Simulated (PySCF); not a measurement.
**C$_{5}$H$_{12}$O$_{3}$Si (SMILES COC(C)(C)[SiH2]C(=O)O): density, localisation and related maps**

Input file:

```
{"job": {"kind": "nmr", "xc": "PBE0", "basis": "pcSseg-1"}, "charge": 0, "multiplicity": 1}
C     -2.792181     0.093516    -0.377850
O     -1.498551    -0.272972    -0.794583
C     -0.392404     0.132861     0.025328
C     -0.444467    -0.494414     1.420840
C     -0.291440     1.654636     0.154695
Si     1.027423    -0.595295    -1.041813
C      2.725731    -0.208737    -0.216596
O      2.920679     0.381843     0.817499
O      3.734905    -0.686014    -0.952941
H     -3.038950    -0.320616     0.604575
H     -2.922025     1.180170    -0.353795
H     -3.470530    -0.327576    -1.118619
H     -1.229468    -0.044766     2.028073
H     -0.625357    -1.564809     1.349935
H      0.506260    -0.329665     1.920752
H     -0.376620     2.125708    -0.822348
H     -1.071519     2.049949     0.804521
H      0.671696     1.910698     0.588012
H      1.050718     0.024054    -2.365998
H      0.912619    -2.049895    -1.131262
H      4.594560    -0.487030    -0.538898
```

Launched as:

```sh
OMP_NUM_THREADS=1 python probes_run.py task.json out
```

Geometry: GFN2-xTB.

Computed with PBE0/pcSseg-1, SCF density, gas phase, non-relativistic (PySCF 2.14.0).

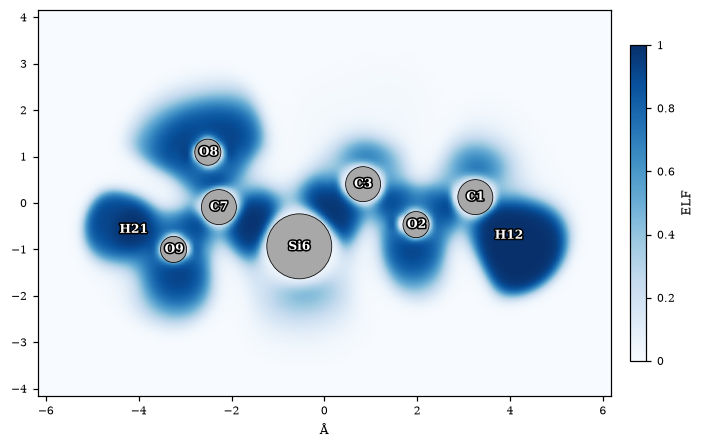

Figure 1. Electron localisation function on the plane of atoms C1, O2 and C3. Grey discs cover the atomic cores.

Q: Interpret the plot.

A:
- The section cuts through C, O, Si and H sites.
- C–O (1.21 Å): the ELF peaks at about 0.85 between the atoms (a multiple bond).
- C–Si (1.92 Å): the ELF peaks at about 1 between the atoms, as expected for localised, covalent bonding.
- O–H (0.97 Å): the ELF climbs to about 1 towards the hydrogen, as it does in any bond to H (a covalent bond by its length).
- C–O (1.34 Å): the ELF peaks at about 0.90 between the atoms: a shared but strongly polarised pair.
- C–H (1.09 Å): the ELF climbs to about 1 towards the hydrogen; a covalent bond by its length.
- The ELF also peaks beside O9, O2 and O8, away from the bonds: lone-pair regions.

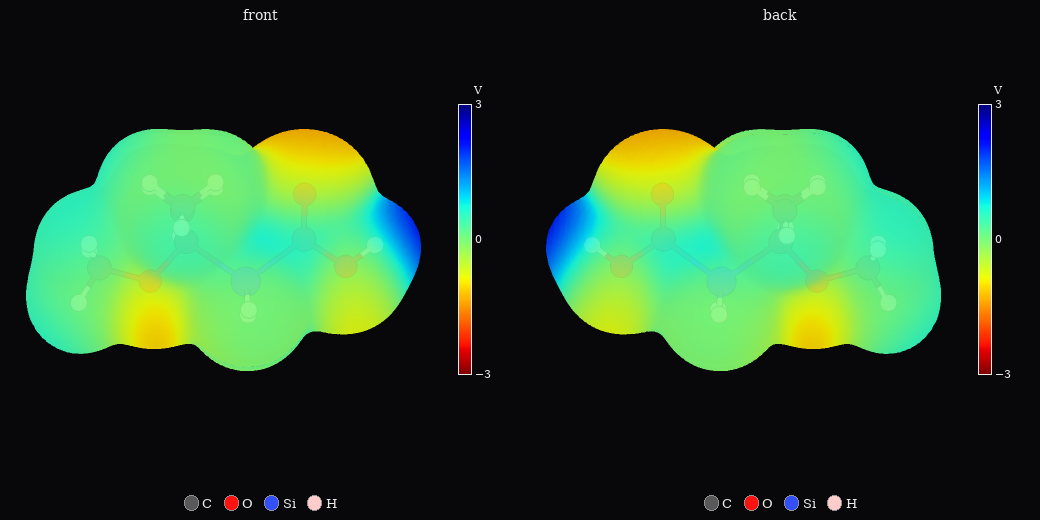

Figure 2. The electrostatic potential painted on the density surface at 0.001 e/bohr³, seen from the front and from behind; red is negative and blue positive.

Q: Which sites attract a positive test charge, and which a negative one?

A: A positive charge is drawn to the negative regions and a negative charge to the positive ones. The most negative region (about −1.3 V) lies over O8, the most positive (about +2.0 V) over H21. O8 is a likely acceptor of a hydrogen bond.

Q: What dipole moment does the calculation give?

A: Its dipole moment is 0.54 D.

The PBE0/pcSseg-1 NMR shielding run behind this (21 atoms in its input) needed 51 s of wall time on one thread of Intel Xeon 6975P-C, with a peak memory of 0.93 GiB. The host was shared with other jobs.
